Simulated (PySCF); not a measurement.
# C6H4INO2: the cost of one run

Computed with PySCF 2.14.0 and routines of our own; the level stands in each step. Atoms count from 0.

## (1) The starting structure

14 atoms, charge 0, multiplicity 1; geometry from: GFN2-xTB.

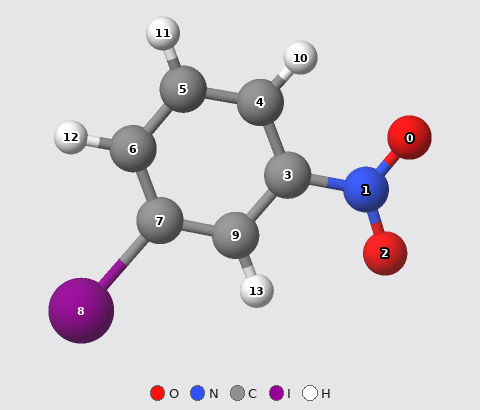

The starting geometry (oxygen red, nitrogen blue, carbon grey, iodine purple, hydrogen white).

## (2) Optimising the geometry at PBE0-D3(BJ)/def2-SVP

Job settings and geometry (Å):

```
{"job": {"xc": "PBE0", "basis": "def2-SVP", "d3": "d3bj", "grid": 1, "maxiter": 30, "shake": 0.01, "kind": "geom"}, "charge": 0, "multiplicity": 1}
O      3.016470     0.800330    -0.237430
N      2.334140    -0.169790    -0.015620
O      2.772810    -1.265890     0.207030
C      0.932060    -0.020710    -0.018870
C      0.333250     1.213710    -0.282050
C     -1.045280     1.348280    -0.271780
C     -1.833200     0.239630    -0.014990
C     -1.244950    -0.986220     0.232530
I     -2.488560    -2.661690     0.641560
C      0.110580    -1.141570     0.250610
H      0.971380     2.060620    -0.457630
H     -1.491750     2.301770    -0.459960
H     -2.945360     0.352950    -0.022920
H      0.571260    -2.086510     0.441780
```

Started as:

```bash
$ OMP_NUM_THREADS=1 python heavy_run.py task.json out
```

This one command runs all jobs of the session in turn.

**Question.** How long does this first job take on 1 thread of Intel Xeon Platinum 8488C, shared host, and how much memory does it need?

About 2.6 min, with a peak of 0.74 GiB.
